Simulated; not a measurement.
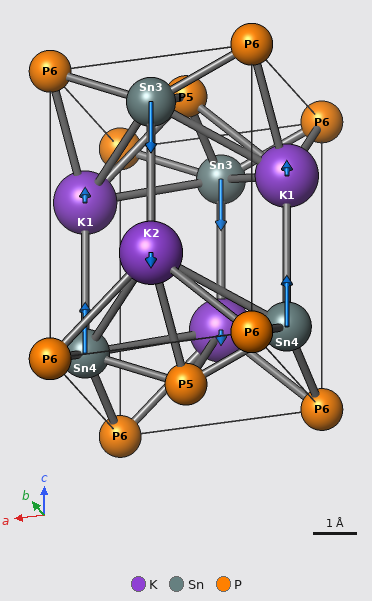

This is a relaxation of crystalline KSnP (built on the CaClF-129 type type). The starting structure is drawn; blue arrows show the displacements (the part carried along by the change of the cell is left out), magnified 20 times.

Style: ball-and-stick. Shown: the cell of the calculation, from a free direction.

These are results of DFT, r2SCAN+rVV10, plane waves, PAW, not measurements. Set-up: plane-wave cutoff 500 eV; k-point mesh 6 × 6 × 4; occupations fermi dirac; smearing width 0.03 eV; no spin polarisation; cell and atoms relaxed; force threshold 0.01 eV/Å; at most 120 steps.

Q: Atoms of which element are displaced furthest, and by how much?

A: Tin: up to 0.066 Å, against 0.020 Å for potassium.

Q: What did the optimiser do to the structure, and how much energy did it gain?

A: The energy falls by 6.0 meV per atom in 5 accepted moves (6 points after the start). The largest force component goes from 0.38 to 0.0016 eV/Å. The pressure goes from 0.23 to 0.00 GPa. The SCF was repeated once at an unchanged geometry on a basis and grid sized afresh for the cell, which shifted the energy by less than 0.05 meV per atom at most. The largest moves relative to the cell, 0.066 Å, are those of Sn3 and Sn4. Sn3 goes along −c. Largest moves by element: Sn 0.066 Å, K 0.020 Å. P stays in place. Cell: a = b 4.966 → 4.930 Å (−0.7 %), c 7.249 → 7.328 Å (+1.1 %). Volume −0.4 %. Near-neighbour distances that change, for instance: K1–Sn4 3.445 → 3.528 Å, K1–Sn3 3.718 → 3.670 Å, Sn3–P5 2.721 → 2.737 Å, K1–P5 3.407 → 3.398 Å. The space group stays P4/nmm (No. 129). Cost: 70 s on 2 threads of AMD EPYC 7R13 Processor (Zen 3) (shared host), peak memory 1.3 GiB.
